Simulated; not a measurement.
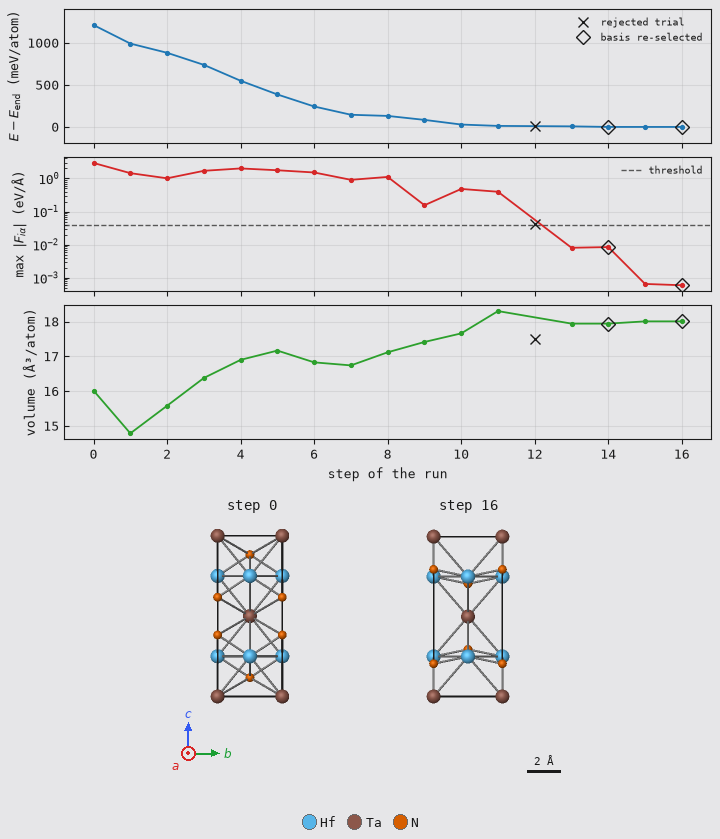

First and last geometry of a relaxation of solid Hf2TaN2 (a generated structure, set up in I4/mmm) (coarse preliminary run), with the history of the run. A ball-and-stick model of the conventional cell (2 times the calculation's cell), seen along the a axis. Lengths and directions refer to the drawn axes.

All numbers below come from DFT PBE, scalar-relativistic, plane waves, PAW. Settings: plane-wave cutoff 420 eV; k-point mesh 6 × 6 × 6; occupations gaussian; smearing width 0.1 eV; no spin polarisation; cell and atoms relaxed; force threshold 0.04 eV/Å; at most 70 steps.

**What do the curves and the structures tell?**

It converged. The energy falls by 1212 meV per atom in 13 accepted moves (16 points after the start). Largest force component: 2.9 eV/Å at the start, 0.0006 eV/Å at the end. Pressure: −12.70 GPa at the start and 0.05 GPa at the end. The line search rejected the trial step at point 12 of the run, counted from 0. The SCF was repeated twice at an unchanged geometry on a basis and grid sized afresh for the cell, which shifted the energy by 6.9 meV per atom at most. The largest moves relative to the cell, 1.76 Å, are those of N atoms. Ta and Hf stay in place. The volume changes by +12.4 %, with a = b 4.009 → 4.262 Å (+6.3 %), c 9.966 → 9.912 Å (−0.6 %). Near-neighbour distances that change, for instance: N–Ta 3.813 → 2.034 Å, N–Ta 3.067 → 4.198 Å, Hf–N 2.401 → 2.177 Å, Hf–Hf 2.835 → 3.014 Å. New near contacts form, among them: N–Ta (3.81 → 2.03 Å). Bond angles that change, for instance: Hf–N–Hf 113.2° → 156.4°, Hf–N–Hf 72.4° → 87.6°. The space group stays I4/mmm (No. 139). The run took 4.5 min on 1 thread of Intel(R) Xeon(R) Processor @ 2.50GHz (Skylake/Cascade Lake) (shared host), peak memory 0.46 GiB.
